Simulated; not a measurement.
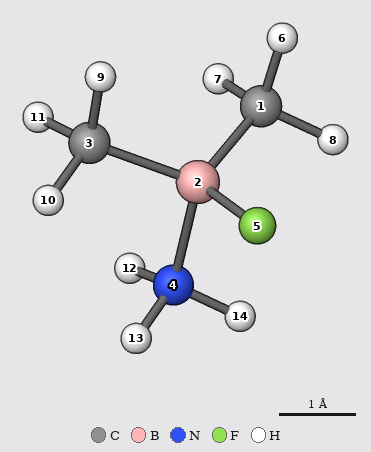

This is the input geometry for a relaxation of C2H9BFN. A ball-and-stick model, seen at a tilt.

The start comes from PBE-D4/def2-SVP.

Level of theory: RKS PBE0-D4/def2-TZVP.

Input file:
```yaml
crystal:
  periodic: [false, false, false]
  atoms:
    - {symbol: C, position_ang: [-1.470313, 0.468807, 0.284205]}
    - {symbol: B, position_ang: [0.068768, 0.396301, -0.203054]}
    - {symbol: C, position_ang: [1.199408, 0.344853, 0.950434]}
    - {symbol: N, position_ang: [0.212687, -1.064679, -1.051879]}
    - {symbol: F, position_ang: [0.368950, 1.327749, -1.232622]}
    - {symbol: H, position_ang: [-1.642654, 1.429035, 0.815021]}
    - {symbol: H, position_ang: [-1.756810, -0.335384, 0.997434]}
    - {symbol: H, position_ang: [-2.196523, 0.445489, -0.559524]}
    - {symbol: H, position_ang: [1.186278, 1.298029, 1.520341]}
    - {symbol: H, position_ang: [2.231239, 0.239174, 0.545490]}
    - {symbol: H, position_ang: [1.046281, -0.465062, 1.697478]}
    - {symbol: H, position_ang: [0.025545, -1.883869, -0.457798]}
    - {symbol: H, position_ang: [1.164827, -1.152764, -1.436205]}
    - {symbol: H, position_ang: [-0.450583, -1.076977, -1.840522]}
basis:
  gaussian: {orbitals: def2-TZVP}
hamiltonian: {xc: pbe0, dispersion: d4}
relax: {f_tol: 0.005, max_steps: 150}
```

Command:
```bash
dft run in.yaml --threads 4 --pin off --events-out ev --progress --plain --max-ram 10444MiB
```

Q: Predict the outcome.

A: The largest moves after the best rigid fit, 0.026 Å, are those of H8 and H10. By element the largest moves are H 0.026 Å, F 0.020 Å, B 0.011 Å, C 0.010 Å, N 0.006 Å. Near-neighbour distances that change, for instance: C1–H6 1.111 → 1.094 Å, C1–H7 1.112 → 1.096 Å, N4–H13 1.031 → 1.016 Å, N4–H12 1.029 → 1.014 Å. After 4 geometry steps the energy has fallen by 0.047 eV. Largest force component: 0.56 eV/Å at the start, 0.004 eV/Å at the end.

Step by step:

```json
{"step": "0", "E − E(0), eV": "0.0000", "largest force component, eV/Å": "0.5623"}
{"step": "1", "E − E(0), eV": "-0.0426", "largest force component, eV/Å": "0.1459"}
{"step": "2", "E − E(0), eV": "-0.0465", "largest force component, eV/Å": "0.0492"}
{"step": "3", "E − E(0), eV": "-0.0467", "largest force component, eV/Å": "0.0083"}
{"step": "4", "E − E(0), eV": "-0.0467", "largest force component, eV/Å": "0.0040"}
```

Final geometry:

```xyz
14

C    -1.4608    0.4677    0.2843
B     0.0674    0.3864   -0.1993
C     1.1909    0.3444    0.9461
N     0.2115   -1.0618   -1.0465
F     0.3659    1.3106   -1.2229
H    -1.6303    1.4145    0.8057
H    -1.7393   -0.3269    0.9864
H    -2.1732    0.4410   -0.5497
H     1.1781    1.2839    1.5066
H     2.2057    0.2374    0.5432
H     1.0370   -0.4560    1.6793
H     0.0272   -1.8680   -0.4593
H     1.1515   -1.1385   -1.4233
H    -0.4444   -1.0640   -1.8219
```

A run of the PBE0-D4/def2-TZVP relaxation behind this (14 atoms in its input) needed 20 s of wall time on 4 threads of Arm Neoverse V1. The host was shared, so the time is rough. The program was a development build.
